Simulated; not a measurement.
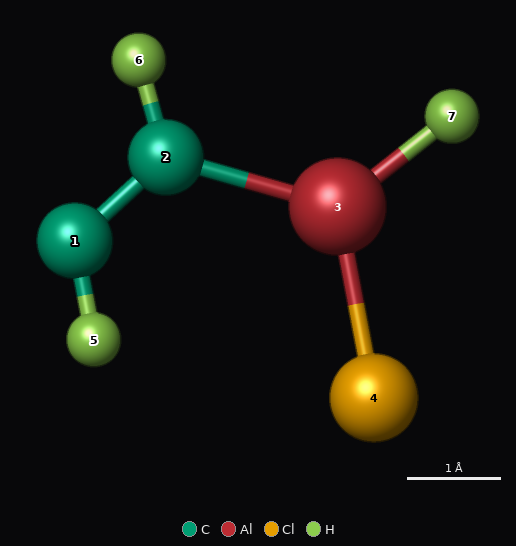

**Figure 1.** The input geometry (ball-and-stick view, seen at an oblique angle; atoms are numbered from 1 in the order of the input). Sticks mark near contacts. Bond lengths as drawn: Al–C 1.93 Å, Al–Cl 2.10 Å, Al–H 1.58 Å, C–C 1.34 Å and C–H 1.09 Å.

# C2H3AlCl: geometry relaxation

C2H3AlCl, multiplicity 2, computed with wB97X-V/def2-SVP, UKS.

Figures and captions count atoms from 1; the log counts them from 0 in places.

The program's output:
```
The last accepted step is kept in runs//last_step.txt (removed where the run ends without a failure and the disk answers)
Functional definition: wB97X-V
  name "wB97X-V"
  parameter omega = 0.3/bohr
  parameter cx = 0.167
  parameter cx1 = 0.603
  parameter cx2 = 1.194
  parameter css0 = 0.556
  parameter css1 = -0.257
  parameter cos0 = 1.219
  parameter cos1 = -1.850
  parameter b = 6.0
  parameter c = 0.01
  exchange = spin_sum(e_x_unif_sr(omega)*poly(b97_u_x, 1 - cx, cx1, cx2)) + cx*exact_x_sr(omega) + exact_x_lr(omega)
  correlation = spin_sum(e_c_pw_same_spin*poly(b97_u_same, css0, css1))
      + integral(e_c_pw_opposite_spin*poly(b97_u_opposite, cos0, cos1)) + vv10(b, c)
839 factors; integrals over basis functions are off by at most 2.8e-4 eV
272 factors; integrals over basis functions are off by at most 8.4e-7 eV
mean field evaluation 1: about -21227.7826 eV, gradient 1.9e1 eV
mean field evaluation 2: about -21229.3182 eV, gradient 1.2e1 eV
mean field evaluation 4: about -21230.1448 eV, gradient 7.2e-1 eV
mean field evaluation 8: about -21230.1720 eV, gradient 1.2e-1 eV
mean field evaluation 16: about -21230.1730 eV, gradient 1.7e-4 eV
mean field -21230.17299750 eV, -780.1944673299 hartree, gradient 2.2e-5 eV, S^2 0.761997; 0 other end points of the search recorded, 0 dependent functions left out
the calculation of the forces begins
reference -21230.17299596 eV, -780.1944672735 hartree; 23, 22 occupied and 56, 57 virtual orbitals, 839 factors
relax step   1: F+E_penalty+E_count = -21230.17299750 eV  Δ(F+E_penalty+E_count) = +0.000e0 eV  max|allowed force component| = 1.658e0 eV/Å  Δτ_max = 0.0000 Å  (35 SCF iters, accepted)
these checks for a lower state are left out or cut short: starts, cluster_reference, orbital_swaps, neighbouring_geometries, increment
839 factors; integrals over basis functions are off by at most 2.8e-4 eV
272 factors; integrals over basis functions are off by at most 8.3e-7 eV
mean field -21230.26418911 eV, -780.1978185598 hartree, gradient 1.5e-5 eV, S^2 0.761011; 0 other end points of the search recorded, 0 dependent functions left out
the calculation of the forces begins
reference -21230.26418757 eV, -780.1978185031 hartree; 23, 22 occupied and 56, 57 virtual orbitals, 839 factors
relax step   2: F+E_penalty+E_count = -21230.26418911 eV  Δ(F+E_penalty+E_count) = -9.119e-2 eV  max|allowed force component| = 9.341e-1 eV/Å  Δτ_max = 0.0654 Å  (40 SCF iters, accepted)
these checks for a lower state are left out or cut short: starts, cluster_reference, orbital_swaps, neighbouring_geometries, increment
839 factors; integrals over basis functions are off by at most 2.9e-4 eV
272 factors; integrals over basis functions are off by at most 8.5e-7 eV
mean field evaluation 32: about -21230.2943 eV, gradient 9.6e-5 eV
mean field -21230.29426417 eV, -780.1989237979 hartree, gradient 1.5e-5 eV, S^2 0.760315; 0 other end points of the search recorded, 0 dependent functions left out
the calculation of the forces begins
reference -21230.29426262 eV, -780.1989237409 hartree; 23, 22 occupied and 56, 57 virtual orbitals, 839 factors
relax step   3: F+E_penalty+E_count = -21230.29426417 eV  Δ(F+E_penalty+E_count) = -3.008e-2 eV  max|allowed force component| = 2.054e-1 eV/Å  Δτ_max = 0.0672 Å  (37 SCF iters, accepted)
these checks for a lower state are left out or cut short: starts, cluster_reference, orbital_swaps, neighbouring_geometries, increment
839 factors; integrals over basis functions are off by at most 2.9e-4 eV
272 factors; integrals over basis functions are off by at most 8.5e-7 eV
mean field -21230.29534665 eV, -780.1989635782 hartree, gradient 2.6e-5 eV, S^2 0.760344; 0 other end points of the search recorded, 0 dependent functions left out
the calculation of the forces begins
reference -21230.29534509 eV, -780.1989635211 hartree; 23, 22 occupied and 56, 57 virtual orbitals, 839 factors
relax step   4: F+E_penalty+E_count = -21230.29534665 eV  Δ(F+E_penalty+E_count) = -1.082e-3 eV  max|allowed force component| = 2.533e-2 eV/Å  Δτ_max = 0.0106 Å  (34 SCF iters, accepted)
these checks for a lower state are left out or cut short: starts, cluster_reference, orbital_swaps, neighbouring_geometries, increment
839 factors; integrals over basis functions are off by at most 2.9e-4 eV
272 factors; integrals over basis functions are off by at most 8.5e-7 eV
mean field -21230.29545955 eV, -780.1989677275 hartree, gradient 1.1e-5 eV, S^2 0.760329; 0 other end points of the search recorded, 0 dependent functions left out
the calculation of the forces begins
reference -21230.29545800 eV, -780.1989676704 hartree; 23, 22 occupied and 56, 57 virtual orbitals, 839 factors
relax step   5: F+E_penalty+E_count = -21230.29545955 eV  Δ(F+E_penalty+E_count) = -1.129e-4 eV  max|allowed force component| = 1.034e-2 eV/Å  Δτ_max = 0.0069 Å  (34 SCF iters, accepted)
these checks for a lower state are left out or cut short: starts, cluster_reference, orbital_swaps, neighbouring_geometries, increment
839 factors; integrals over basis functions are off by at most 2.9e-4 eV
272 factors; integrals over basis functions are off by at most 8.5e-7 eV
mean field -21230.29547434 eV, -780.1989682708 hartree, gradient 1.9e-5 eV, S^2 0.760326; 0 other end points of the search recorded, 0 dependent functions left out
the calculation of the forces begins
reference -21230.29547279 eV, -780.1989682138 hartree; 23, 22 occupied and 56, 57 virtual orbitals, 839 factors
relax step   6: F+E_penalty+E_count = -21230.29547434 eV  Δ(F+E_penalty+E_count) = -1.478e-5 eV  max|allowed force component| = 8.748e-3 eV/Å  Δτ_max = 0.0028 Å  (34 SCF iters, accepted)
839 factors; integrals over basis functions are off by at most 2.9e-4 eV
272 factors; integrals over basis functions are off by at most 8.5e-7 eV
mean field evaluation 64: about -21230.2954 eV, gradient 2.4e-2 eV
```

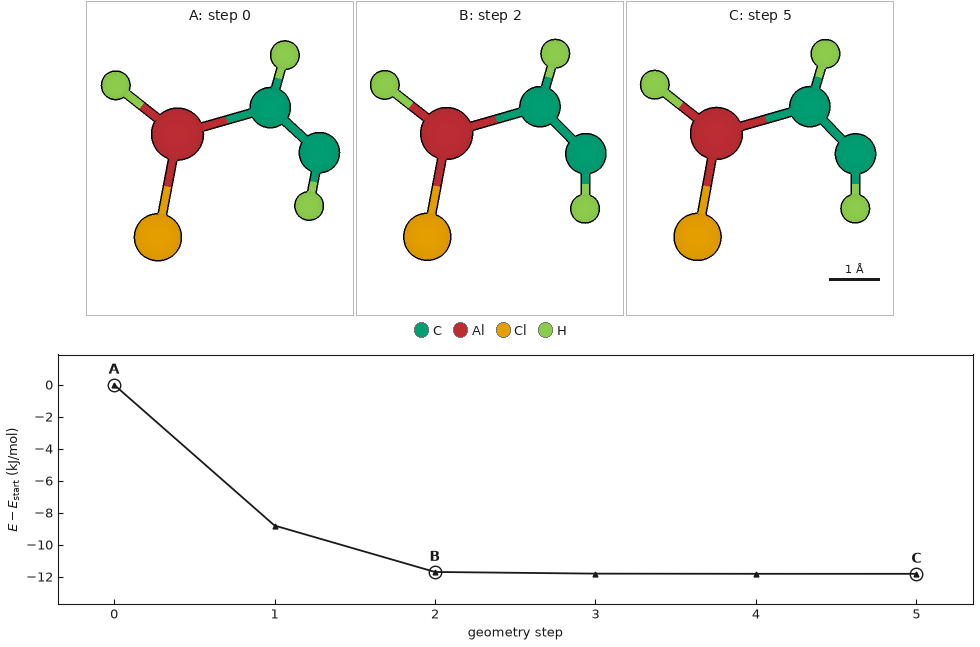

**Figure 2.** Frames of the relaxation (ball-and-stick view, seen on its broad side) above the curves, on which the letters mark them (the first geometry is step 0 here and step 1 in the log).

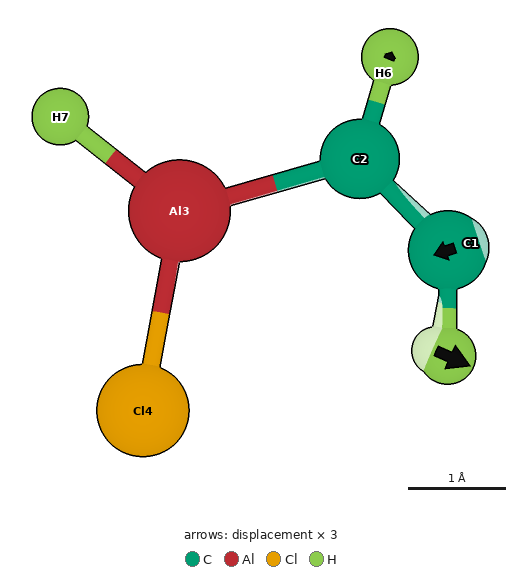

**Figure 3.** Start (faint) and end (solid) with the displacements as black arrows, magnified 3 times (ball-and-stick view, seen on its broad side). The two geometries are laid on each other by the best rigid fit. The largest move after the best rigid fit is that of H5, 0.13 Å. By element the largest moves are H 0.13 Å, C 0.08 Å, Al 0.02 Å, Cl 0.01 Å. Among the contacts that change: C1–C2 1.335 → 1.317 Å, C2–Al3 1.929 → 1.944 Å, C1–H5 1.088 → 1.097 Å. Among the angles that change: C2–C1–H5 121.8° → 135.9°, C1–C2–Al3 121.5° → 117.9°, C1–C2–H6 117.1° → 119.7°. Over 5 geometry steps the energy falls by 11.8 kJ/mol. The largest force component goes from 1.7 to 0.0087 eV/Å. (Atoms are counted from 1 in the order of the input.)

```
mean field -21230.29547434 eV, -780.1989682708 hartree, gradient 1.9e-5 eV, S^2 0.760326; 1 other end points of the search recorded, 0 dependent functions left out
the calculation of the forces begins
reference -21230.29547279 eV, -780.1989682138 hartree; 23, 22 occupied and 56, 57 virtual orbitals, 839 factors
Total energy: -21230.29547279 eV, -780.1989682138 hartree
Atom 0 at    -0.371399     1.223094    -0.317874 Å, force    -0.000904     0.002446    -0.003367 eV/Å
Atom 1 at     0.472742     0.474535     0.362007 Å, force     0.000422    -0.004194     0.008748 eV/Å
Atom 2 at     0.292097    -1.456038     0.222533 Å, force     0.002160    -0.001136    -0.001779 eV/Å
Atom 3 at    -1.257049    -2.162688    -1.018717 Å, force    -0.001998     0.000935    -0.001562 eV/Å
Atom 4 at    -1.213865     1.042116    -0.996215 Å, force    -0.001949    -0.000402    -0.001179 eV/Å
Atom 5 at     1.247330     0.952197     0.986467 Å, force     0.001850     0.000822    -0.002242 eV/Å
Atom 6 at     1.199044    -2.517416     0.952699 Å, force     0.000419     0.001529     0.001380 eV/Å
Dipole moment:     0.164852     0.073710     0.132568 e Å
```

Trajectory as extended XYZ (Å, eV, eV/Å), 6 frames, from step=1 to step=6:
```
7
Properties=species:S:1:pos:R:3:forces:R:3 step=1 energy=-21230.17300
C    -0.3605    1.3038   -0.3106    0.6130  -1.6584   0.5005
C     0.4556    0.4789    0.3503   -0.3184   1.1681  -0.2610
Al    0.2796   -1.4373    0.2127   -0.0352  -0.1807  -0.0281
Cl   -1.2642   -2.1561   -1.0229   -0.0497  -0.0006  -0.0403
H    -1.1562    0.9303   -0.9510   -0.6505   0.5477  -0.5262
H     1.2268    0.9360    0.9708    0.4364   0.0710   0.3513
H     1.1878   -2.4998    0.9416    0.0043   0.0529   0.0039
7
Properties=species:S:1:pos:R:3:forces:R:3 step=2 energy=-21230.26419
C    -0.3623    1.2656   -0.3115    0.0283  -0.9341   0.0251
C     0.4651    0.4734    0.3576   -0.0812   0.6562  -0.0671
Al    0.2815   -1.4472    0.2142   -0.0307  -0.0768  -0.0246
Cl   -1.2677   -2.1551   -1.0262    0.0065  -0.0031   0.0048
H    -1.1920    0.9769   -0.9796   -0.0051   0.3886  -0.0046
H     1.2446    0.9344    0.9846    0.0896  -0.0145   0.0720
H     1.1998   -2.4921    0.9518   -0.0075  -0.0162  -0.0056
7
Properties=species:S:1:pos:R:3:forces:R:3 step=3 energy=-21230.29426
C    -0.3684    1.2310   -0.3168   -0.2054  -0.0742  -0.1606
C     0.4705    0.4766    0.3622    0.0872   0.0199   0.0667
Al    0.2911   -1.4528    0.2219   -0.0010  -0.0306   0.0014
Cl   -1.2548   -2.1680   -1.0170   -0.0180   0.0071  -0.0149
H    -1.2151    1.0375   -0.9969    0.1530   0.0715   0.1206
H     1.2494    0.9486    0.9875   -0.0255  -0.0071  -0.0206
H     1.1961   -2.5172    0.9500    0.0098   0.0134   0.0075
7
Properties=species:S:1:pos:R:3:forces:R:3 step=4 energy=-21230.29535
C    -0.3716    1.2227   -0.3172    0.0116  -0.0183   0.0004
C     0.4727    0.4727    0.3622   -0.0253   0.0193  -0.0113
Al    0.2902   -1.4574    0.2214    0.0065   0.0122  -0.0008
Cl   -1.2600   -2.1614   -1.0210    0.0104  -0.0029   0.0089
H    -1.2138    1.0419   -0.9971    0.0159   0.0029   0.0176
H     1.2486    0.9484    0.9872   -0.0091  -0.0001  -0.0086
H     1.2029   -2.5111    0.9554   -0.0100  -0.0132  -0.0061
7
Properties=species:S:1:pos:R:3:forces:R:3 step=5 energy=-21230.29546
C    -0.3705    1.2231   -0.3191    0.0001   0.0024   0.0103
C     0.4709    0.4743    0.3641    0.0086  -0.0038  -0.0093
Al    0.2919   -1.4563    0.2224   -0.0036   0.0011   0.0065
Cl   -1.2568   -2.1629   -1.0196   -0.0001   0.0005  -0.0014
H    -1.2145    1.0427   -0.9955   -0.0026  -0.0020  -0.0060
H     1.2486    0.9515    0.9852   -0.0032   0.0018   0.0016
H     1.1994   -2.5166    0.9534    0.0009  -0.0001  -0.0017
7
Properties=species:S:1:pos:R:3:forces:R:3 step=6 energy=-21230.29547
C    -0.3714    1.2231   -0.3179   -0.0009   0.0024  -0.0034
C     0.4727    0.4745    0.3620    0.0004  -0.0042   0.0087
Al    0.2921   -1.4560    0.2225    0.0022  -0.0011  -0.0018
Cl   -1.2570   -2.1627   -1.0187   -0.0020   0.0009  -0.0016
H    -1.2139    1.0421   -0.9962   -0.0019  -0.0004  -0.0012
H     1.2473    0.9522    0.9865    0.0019   0.0008  -0.0022
H     1.1990   -2.5174    0.9527    0.0004   0.0015   0.0014
```

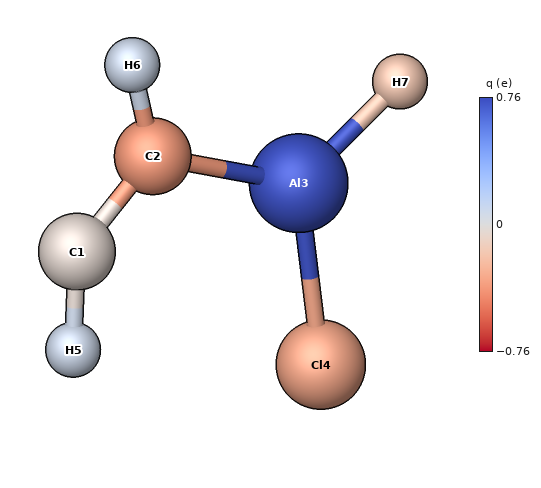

**Figure 4.** Mulliken charges, as the colour of each atom (ball-and-stick view, seen at a tilt; atoms are numbered from 1 in the order of the input). By element: C −0.36 to −0.05, Al +0.73, Cl −0.31 and H −0.16 to +0.08 e.

The run was set up as follows.

Input file:
```yaml
crystal:
  periodic: [false, false, false]
  atoms:
    - {symbol: C, position_ang: [-0.360500, 1.303800, -0.310600]}
    - {symbol: C, position_ang: [0.455600, 0.478900, 0.350300]}
    - {symbol: Al, position_ang: [0.279600, -1.437300, 0.212700]}
    - {symbol: Cl, position_ang: [-1.264200, -2.156100, -1.022900]}
    - {symbol: H, position_ang: [-1.156200, 0.930300, -0.951000]}
    - {symbol: H, position_ang: [1.226800, 0.936000, 0.970800]}
    - {symbol: H, position_ang: [1.187800, -2.499800, 0.941600]}
basis:
  gaussian: {orbitals: def2-SVP}
magnetization: {spin_polarized: true, initial_magnetization: 1}
relax: {}
hamiltonian: {xc: {name: wB97X-V}}
```

Run as:
```bash
dft run input.yaml --threads 1 --pin off --max-ram 3480MiB --events-out events.jsonl --progress --plain --runs-dir runs
```

Summary:

| quantity | value |
| --- | --- |
| outcome | converged |
| total energy | −780.198968 hartree |
| basis functions | 79 |
| largest force | 0.010 eV/Å |
| ⟨S²⟩ | 0.760 |
| SCF solution under orbital rotations | stable |
| dipole moment | 1.08 D |
| hardware | 1 thread of Arm Neoverse V1, 24 GiB of memory available, shared host |
| wall time | 1.9 min |
| peak memory | 0.34 GiB |
